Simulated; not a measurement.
**Run report: CH₆AsPS, molecular dynamics (part 1 of 3)**

The run: molecular dynamics of CH₆AsPS. Method and program: RKS B3LYP-D4/def2-SVP.

It belongs to a series of runs on one base structure; here: dynamics from the highest image of the converged band. Figures and captions count atoms from 1; the log counts them from 0 in places.

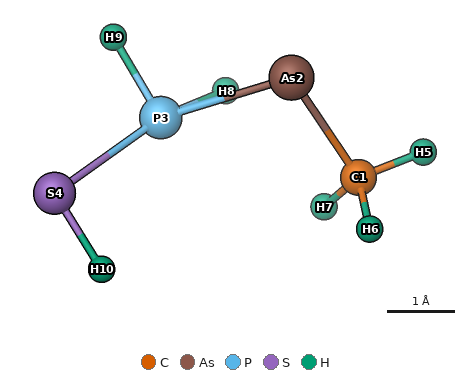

*The starting structure (ball-and-stick view, seen at a tilt; atoms are numbered from 1 in the order of the input).*

Bond lengths as drawn: As–C 2.00 Å, As–P 2.26 Å, C–H 1.10 Å, H–P 1.41 to 1.49 Å, H–S 1.35 Å and P–S 2.27 Å.

## Input
```yaml
crystal:
  periodic: [false, false, false]
  atoms:
    - { symbol: C, position_ang: [-1.158115, -0.31096, -1.327908] }
    - { symbol: As, position_ang: [-1.401689, -0.174562, 0.649063] }
    - { symbol: P, position_ang: [0.818091, -0.196384, 1.092523] }
    - { symbol: S, position_ang: [2.025227, 1.679154, 1.531668] }
    - { symbol: H, position_ang: [-1.92871, -0.991814, -1.721013] }
    - { symbol: H, position_ang: [-1.308564, 0.679542, -1.783019] }
    - { symbol: H, position_ang: [-0.161815, -0.68701, -1.610913] }
    - { symbol: H, position_ang: [0.37556, -1.492823, 0.497825] }
    - { symbol: H, position_ang: [0.847838, -0.647147, 2.430834] }
    - { symbol: H, position_ang: [1.975378, 2.090904, 0.243939] }
basis:
  gaussian: { orbitals: def2-SVP }
hamiltonian:
  xc: b3lyp
  dispersion: d4
md:
  timestep: 0.5
  n_steps: 131
  ensemble: nve
  temperature: 100.0
  initial_velocities: maxwell_boltzmann
  seed: 5514
```

Machine: 2 threads of Intel Xeon @ 2.50GHz (Skylake/Cascade Lake), 16 GiB of memory available, shared host.

Run as:
```bash
dft run input.yaml --threads 2 --pin off --max-ram 3072MiB --backend cpu --events-out ev --progress --plain --runs-dir out
```

## Output
```
Engine: dft, x86_64-unknown-linux-gnu
Functional definition: B3LYP
  parameter a0 = 0.2
  parameter ax = 0.72
  parameter ac = 0.81
  exchange = (1 - a0 - ax)*slater_x + ax*b88_x + a0*exact_x
  correlation = (1 - ac)*vwn_rpa_c + ac*lyp_c
1169 factors; integrals over basis functions are off by at most 3.5e-4 eV
mean field evaluation 1: about -82081.1480 eV, gradient 4.5e1 eV
mean field evaluation 2: about -82075.2246 eV, gradient 6.1e1 eV
mean field evaluation 4: about -82085.8368 eV, gradient 1.0e1 eV
mean field evaluation 8: about -82086.2530 eV, gradient 1.5e-1 eV
mean field evaluation 16: about -82086.2530 eV, gradient 3.0e-5 eV
mean field -82086.25304914 eV, -3016.6141594953 hartree, gradient 3.0e-5 eV, S^2 0.000000; 0 other end points of the search recorded, 0 dependent functions left out
the calculation of the forces begins
reference -82086.25328886 eV, -3016.6141683046 hartree; 38, 38 occupied and 74, 74 virtual orbitals, 1169 factors
md step     0: t =     0.00 fs  T =   100.0 K  F+E_penalty+E_count = -82086.70325642 eV  E_kin = 0.103408 eV  conserved = -82086.59984842 eV  (28 SCF iters)
these checks for a lower state are left out or cut short: starts, cluster_reference, orbital_swaps, neighbouring_geometries, increment
1169 factors; integrals over basis functions are off by at most 3.5e-4 eV
mean field -82086.25011364 eV, -3016.6140516176 hartree, gradient 1.1e-5 eV, S^2 0.000000; 0 other end points of the search recorded, 0 dependent functions left out
the calculation of the forces begins
reference -82086.25035334 eV, -3016.6140604263 hartree; 38, 38 occupied and 74, 74 virtual orbitals, 1169 factors
md step     1: t =     0.50 fs  T =    97.2 K  F+E_penalty+E_count = -82086.70027780 eV  E_kin = 0.100472 eV  conserved = -82086.59980578 eV  (26 SCF iters)
[... from here on the SCF iterations and repeated set-up lines of each step are left out, up to the last step ...]
md step     2: t =     1.00 fs  T =    89.5 K  F+E_penalty+E_count = -82086.69215945 eV  E_kin = 0.092501 eV  conserved = -82086.59965844 eV  (26 SCF iters)
md step     3: t =     1.50 fs  T =    79.1 K  F+E_penalty+E_count = -82086.68124284 eV  E_kin = 0.081793 eV  conserved = -82086.59945034 eV  (26 SCF iters)
md step     4: t =     2.00 fs  T =    69.2 K  F+E_penalty+E_count = -82086.67077992 eV  E_kin = 0.071521 eV  conserved = -82086.59925911 eV  (26 SCF iters)
md step     5: t =     2.50 fs  T =    62.4 K  F+E_penalty+E_count = -82086.66373542 eV  E_kin = 0.064573 eV  conserved = -82086.59916257 eV  (27 SCF iters)
md step     6: t =     3.00 fs  T =    60.4 K  F+E_penalty+E_count = -82086.66160877 eV  E_kin = 0.062413 eV  conserved = -82086.59919596 eV  (27 SCF iters)
md step     7: t =     3.50 fs  T =    62.4 K  F+E_penalty+E_count = -82086.66389749 eV  E_kin = 0.064564 eV  conserved = -82086.59933299 eV  (27 SCF iters)
md step     8: t =     4.00 fs  T =    66.7 K  F+E_penalty+E_count = -82086.66848605 eV  E_kin = 0.068982 eV  conserved = -82086.59950393 eV  (27 SCF iters)
md step     9: t =     4.50 fs  T =    70.7 K  F+E_penalty+E_count = -82086.67269694 eV  E_kin = 0.073061 eV  conserved = -82086.59963627 eV  (27 SCF iters)
md step    10: t =     5.00 fs  T =    72.3 K  F+E_penalty+E_count = -82086.67440593 eV  E_kin = 0.074718 eV  conserved = -82086.59968776 eV  (28 SCF iters)
md step    11: t =     5.50 fs  T =    70.7 K  F+E_penalty+E_count = -82086.67272035 eV  E_kin = 0.073066 eV  conserved = -82086.59965479 eV  (27 SCF iters)
md step    12: t =     6.00 fs  T =    66.3 K  F+E_penalty+E_count = -82086.66807004 eV  E_kin = 0.068508 eV  conserved = -82086.59956164 eV  (27 SCF iters)
md step    13: t =     6.50 fs  T =    60.4 K  F+E_penalty+E_count = -82086.66185711 eV  E_kin = 0.062414 eV  conserved = -82086.59944276 eV  (27 SCF iters)
md step    14: t =     7.00 fs  T =    54.7 K  F+E_penalty+E_count = -82086.65591929 eV  E_kin = 0.056588 eV  conserved = -82086.59933177 eV  (27 SCF iters)
md step    15: t =     7.50 fs  T =    51.0 K  F+E_penalty+E_count = -82086.65200142 eV  E_kin = 0.052749 eV  conserved = -82086.59925246 eV  (27 SCF iters)
md step    16: t =     8.00 fs  T =    50.4 K  F+E_penalty+E_count = -82086.65135265 eV  E_kin = 0.052132 eV  conserved = -82086.59922062 eV  (28 SCF iters)
md step    17: t =     8.50 fs  T =    53.4 K  F+E_penalty+E_count = -82086.65447338 eV  E_kin = 0.055232 eV  conserved = -82086.59924101 eV  (28 SCF iters)
md step    18: t =     9.00 fs  T =    59.7 K  F+E_penalty+E_count = -82086.66103237 eV  E_kin = 0.061723 eV  conserved = -82086.59930933 eV  (26 SCF iters)
md step    19: t =     9.50 fs  T =    68.2 K  F+E_penalty+E_count = -82086.66995340 eV  E_kin = 0.070544 eV  conserved = -82086.59940891 eV  (27 SCF iters)
md step    20: t =    10.00 fs  T =    77.5 K  F+E_penalty+E_count = -82086.67969354 eV  E_kin = 0.080183 eV  conserved = -82086.59951066 eV  (30 SCF iters)
md step    21: t =    10.50 fs  T =    86.2 K  F+E_penalty+E_count = -82086.68870911 eV  E_kin = 0.089132 eV  conserved = -82086.59957707 eV  (28 SCF iters)
md step    22: t =    11.00 fs  T =    93.3 K  F+E_penalty+E_count = -82086.69604625 eV  E_kin = 0.096474 eV  conserved = -82086.59957191 eV  (29 SCF iters)
md step    23: t =    11.50 fs  T =    99.0 K  F+E_penalty+E_count = -82086.70189088 eV  E_kin = 0.102414 eV  conserved = -82086.59947722 eV  (29 SCF iters)
md step    24: t =    12.00 fs  T =   104.9 K  F+E_penalty+E_count = -82086.70781319 eV  E_kin = 0.108502 eV  conserved = -82086.59931081 eV  (29 SCF iters)
md step    25: t =    12.50 fs  T =   113.5 K  F+E_penalty+E_count = -82086.71645524 eV  E_kin = 0.117325 eV  conserved = -82086.59913042 eV  (28 SCF iters)
md step    26: t =    13.00 fs  T =   127.3 K  F+E_penalty+E_count = -82086.73063174 eV  E_kin = 0.131621 eV  conserved = -82086.59901062 eV  (29 SCF iters)
md step    27: t =    13.50 fs  T =   148.1 K  F+E_penalty+E_count = -82086.75219811 eV  E_kin = 0.153196 eV  conserved = -82086.59900218 eV  (29 SCF iters)
md step    28: t =    14.00 fs  T =   176.2 K  F+E_penalty+E_count = -82086.78129890 eV  E_kin = 0.182201 eV  conserved = -82086.59909830 eV  (29 SCF iters)
md step    29: t =    14.50 fs  T =   210.1 K  F+E_penalty+E_count = -82086.81648062 eV  E_kin = 0.217246 eV  conserved = -82086.59923499 eV  (29 SCF iters)
md step    30: t =    15.00 fs  T =   247.9 K  F+E_penalty+E_count = -82086.85565466 eV  E_kin = 0.256331 eV  conserved = -82086.59932378 eV  (28 SCF iters)
md step    31: t =    15.50 fs  T =   288.2 K  F+E_penalty+E_count = -82086.89740259 eV  E_kin = 0.298071 eV  conserved = -82086.59933112 eV  (28 SCF iters, 3 dispersion substeps)
md step    32: t =    16.00 fs  T =   331.3 K  F+E_penalty+E_count = -82086.94186654 eV  E_kin = 0.342622 eV  conserved = -82086.59924451 eV  (28 SCF iters, 3 dispersion substeps)
md step    33: t =    16.50 fs  T =   378.7 K  F+E_penalty+E_count = -82086.99066888 eV  E_kin = 0.391566 eV  conserved = -82086.59910280 eV  (28 SCF iters, 3 dispersion substeps)
md step    34: t =    17.00 fs  T =   432.5 K  F+E_penalty+E_count = -82087.04618317 eV  E_kin = 0.447218 eV  conserved = -82086.59896519 eV  (28 SCF iters, 3 dispersion substeps)
md step    35: t =    17.50 fs  T =   495.0 K  F+E_penalty+E_count = -82087.11071705 eV  E_kin = 0.511821 eV  conserved = -82086.59889635 eV  (28 SCF iters, 3 dispersion substeps)
md step    36: t =    18.00 fs  T =   567.4 K  F+E_penalty+E_count = -82087.18567890 eV  E_kin = 0.586725 eV  conserved = -82086.59895400 eV  (27 SCF iters, 3 dispersion substeps)
md step    37: t =    18.50 fs  T =   649.4 K  F+E_penalty+E_count = -82087.27075002 eV  E_kin = 0.671567 eV  conserved = -82086.59918299 eV  (28 SCF iters, 3 dispersion substeps)
md step    38: t =    19.00 fs  T =   738.5 K  F+E_penalty+E_count = -82087.36323480 eV  E_kin = 0.763635 eV  conserved = -82086.59960014 eV  (26 SCF iters, 3 dispersion substeps)
md step    39: t =    19.50 fs  T =   829.4 K  F+E_penalty+E_count = -82087.45783882 eV  E_kin = 0.857665 eV  conserved = -82086.60017370 eV  (26 SCF iters, 3 dispersion substeps)
md step    40: t =    20.00 fs  T =   915.2 K  F+E_penalty+E_count = -82087.54716093 eV  E_kin = 0.946358 eV  conserved = -82086.60080322 eV  (26 SCF iters, 3 dispersion substeps)
md step    41: t =    20.50 fs  T =   988.2 K  F+E_penalty+E_count = -82087.62319733 eV  E_kin = 1.021893 eV  conserved = -82086.60130435 eV  (26 SCF iters, 3 dispersion substeps)
md step    42: t =    21.00 fs  T =  1043.0 K  F+E_penalty+E_count = -82087.68000514 eV  E_kin = 1.078568 eV  conserved = -82086.60143668 eV  (28 SCF iters, 3 dispersion substeps)
md step    43: t =    21.50 fs  T =  1079.3 K  F+E_penalty+E_count = -82087.71705572 eV  E_kin = 1.116050 eV  conserved = -82086.60100606 eV  (25 SCF iters, 3 dispersion substeps)
md step    44: t =    22.00 fs  T =  1104.1 K  F+E_penalty+E_count = -82087.74176511 eV  E_kin = 1.141726 eV  conserved = -82086.60003893 eV  (25 SCF iters, 3 dispersion substeps)
md step    45: t =    22.50 fs  T =  1131.3 K  F+E_penalty+E_count = -82087.76880934 eV  E_kin = 1.169898 eV  conserved = -82086.59891178 eV  (25 SCF iters, 3 dispersion substeps)
md step    46: t =    23.00 fs  T =  1176.3 K  F+E_penalty+E_count = -82087.81461345 eV  E_kin = 1.216371 eV  conserved = -82086.59824223 eV  (25 SCF iters, 3 dispersion substeps)
md step    47: t =    23.50 fs  T =  1247.7 K  F+E_penalty+E_count = -82087.88872648 eV  E_kin = 1.290222 eV  conserved = -82086.59850399 eV  (25 SCF iters, 3 dispersion substeps)
md step    48: t =    24.00 fs  T =  1342.0 K  F+E_penalty+E_count = -82087.98736368 eV  E_kin = 1.387700 eV  conserved = -82086.59966415 eV  (26 SCF iters, 3 dispersion substeps)
md step    49: t =    24.50 fs  T =  1443.5 K  F+E_penalty+E_count = -82088.09393408 eV  E_kin = 1.492735 eV  conserved = -82086.60119949 eV  (27 SCF iters, 3 dispersion substeps)
md step    50: t =    25.00 fs  T =  1531.6 K  F+E_penalty+E_count = -82088.18626156 eV  E_kin = 1.583778 eV  conserved = -82086.60248390 eV  (27 SCF iters, 3 dispersion substeps)
md step    51: t =    25.50 fs  T =  1588.1 K  F+E_penalty+E_count = -82088.24539779 eV  E_kin = 1.642255 eV  conserved = -82086.60314253 eV  (27 SCF iters, 3 dispersion substeps)
md step    52: t =    26.00 fs  T =  1603.3 K  F+E_penalty+E_count = -82088.26112330 eV  E_kin = 1.657983 eV  conserved = -82086.60314052 eV  (27 SCF iters, 3 dispersion substeps)
md step    53: t =    26.50 fs  T =  1576.4 K  F+E_penalty+E_count = -82088.23276667 eV  E_kin = 1.630113 eV  conserved = -82086.60265324 eV  (27 SCF iters, 3 dispersion substeps)
md step    54: t =    27.00 fs  T =  1513.4 K  F+E_penalty+E_count = -82088.16689437 eV  E_kin = 1.564978 eV  conserved = -82086.60191649 eV  (26 SCF iters, 3 dispersion substeps)
md step    55: t =    27.50 fs  T =  1424.3 K  F+E_penalty+E_count = -82088.07398459 eV  E_kin = 1.472856 eV  conserved = -82086.60112835 eV  (26 SCF iters, 3 dispersion substeps)
md step    56: t =    28.00 fs  T =  1320.1 K  F+E_penalty+E_count = -82087.96552290 eV  E_kin = 1.365105 eV  conserved = -82086.60041798 eV  (26 SCF iters, 3 dispersion substeps)
md step    57: t =    28.50 fs  T =  1210.9 K  F+E_penalty+E_count = -82087.85203622 eV  E_kin = 1.252183 eV  conserved = -82086.59985286 eV  (26 SCF iters, 3 dispersion substeps)
md step    58: t =    29.00 fs  T =  1104.9 K  F+E_penalty+E_count = -82087.74202725 eV  E_kin = 1.142573 eV  conserved = -82086.59945413 eV  (26 SCF iters, 3 dispersion substeps)
md step    59: t =    29.50 fs  T =  1008.0 K  F+E_penalty+E_count = -82087.64157128 eV  E_kin = 1.042356 eV  conserved = -82086.59921545 eV  (26 SCF iters, 3 dispersion substeps)
md step    60: t =    30.00 fs  T =   923.7 K  F+E_penalty+E_count = -82087.55428434 eV  E_kin = 0.955168 eV  conserved = -82086.59911660 eV  (26 SCF iters, 3 dispersion substeps)
md step    61: t =    30.50 fs  T =   853.3 K  F+E_penalty+E_count = -82087.48151292 eV  E_kin = 0.882391 eV  conserved = -82086.59912229 eV  (26 SCF iters, 3 dispersion substeps)
md step    62: t =    31.00 fs  T =   796.5 K  F+E_penalty+E_count = -82087.42283470 eV  E_kin = 0.823647 eV  conserved = -82086.59918812 eV  (26 SCF iters, 3 dispersion substeps)
md step    63: t =    31.50 fs  T =   752.0 K  F+E_penalty+E_count = -82087.37687090 eV  E_kin = 0.777604 eV  conserved = -82086.59926674 eV  (26 SCF iters, 3 dispersion substeps)
md step    64: t =    32.00 fs  T =   718.4 K  F+E_penalty+E_count = -82087.34216860 eV  E_kin = 0.742853 eV  conserved = -82086.59931512 eV  (28 SCF iters, 3 dispersion substeps)
md step    65: t =    32.50 fs  T =   694.9 K  F+E_penalty+E_count = -82087.31790926 eV  E_kin = 0.718608 eV  conserved = -82086.59930107 eV  (26 SCF iters, 3 dispersion substeps)
md step    66: t =    33.00 fs  T =   681.9 K  F+E_penalty+E_count = -82087.30436178 eV  E_kin = 0.705148 eV  conserved = -82086.59921424 eV  (26 SCF iters, 3 dispersion substeps)
md step    67: t =    33.50 fs  T =   680.7 K  F+E_penalty+E_count = -82087.30299656 eV  E_kin = 0.703918 eV  conserved = -82086.59907856 eV  (26 SCF iters, 3 dispersion substeps)
md step    68: t =    34.00 fs  T =   693.5 K  F+E_penalty+E_count = -82087.31611450 eV  E_kin = 0.717161 eV  conserved = -82086.59895363 eV  (26 SCF iters, 3 dispersion substeps)
md step    69: t =    34.50 fs  T =   722.4 K  F+E_penalty+E_count = -82087.34592949 eV  E_kin = 0.747012 eV  conserved = -82086.59891720 eV  (26 SCF iters, 3 dispersion substeps)
md step    70: t =    35.00 fs  T =   768.1 K  F+E_penalty+E_count = -82087.39330627 eV  E_kin = 0.794276 eV  conserved = -82086.59902992 eV  (26 SCF iters, 3 dispersion substeps)
md step    71: t =    35.50 fs  T =   829.1 K  F+E_penalty+E_count = -82087.45669607 eV  E_kin = 0.857390 eV  conserved = -82086.59930635 eV  (26 SCF iters, 3 dispersion substeps)
md step    72: t =    36.00 fs  T =   901.4 K  F+E_penalty+E_count = -82087.53186505 eV  E_kin = 0.932145 eV  conserved = -82086.59972015 eV  (27 SCF iters, 3 dispersion substeps)
md step    73: t =    36.50 fs  T =   978.8 K  F+E_penalty+E_count = -82087.61242720 eV  E_kin = 1.012190 eV  conserved = -82086.60023696 eV  (27 SCF iters, 3 dispersion substeps)
md step    74: t =    37.00 fs  T =  1053.8 K  F+E_penalty+E_count = -82087.69054104 eV  E_kin = 1.089686 eV  conserved = -82086.60085474 eV  (27 SCF iters, 3 dispersion substeps)
md step    75: t =    37.50 fs  T =  1117.5 K  F+E_penalty+E_count = -82087.75714271 eV  E_kin = 1.155540 eV  conserved = -82086.60160296 eV  (27 SCF iters, 3 dispersion substeps)
md step    76: t =    38.00 fs  T =  1159.7 K  F+E_penalty+E_count = -82087.80171917 eV  E_kin = 1.199217 eV  conserved = -82086.60250242 eV  (27 SCF iters, 3 dispersion substeps)
md step    77: t =    38.50 fs  T =  1168.9 K  F+E_penalty+E_count = -82087.81225422 eV  E_kin = 1.208763 eV  conserved = -82086.60349096 eV  (27 SCF iters, 3 dispersion substeps)
md step    78: t =    39.00 fs  T =  1133.5 K  F+E_penalty+E_count = -82087.77650020 eV  E_kin = 1.172177 eV  conserved = -82086.60432323 eV  (27 SCF iters, 3 dispersion substeps)
md step    79: t =    39.50 fs  T =  1045.8 K  F+E_penalty+E_count = -82087.68593618 eV  E_kin = 1.081424 eV  conserved = -82086.60451205 eV  (27 SCF iters, 3 dispersion substeps)
md step    80: t =    40.00 fs  T =   908.6 K  F+E_penalty+E_count = -82087.54298319 eV  E_kin = 0.939524 eV  conserved = -82086.60345909 eV  (27 SCF iters, 3 dispersion substeps)
```

The B3LYP-D4/def2-SVP dynamics run behind this (10 atoms in its input) took 8.6 min of wall time on 2 threads of Intel Xeon Platinum 8259CL (Skylake/Cascade Lake). The machine was shared with other jobs. The program was a development build.
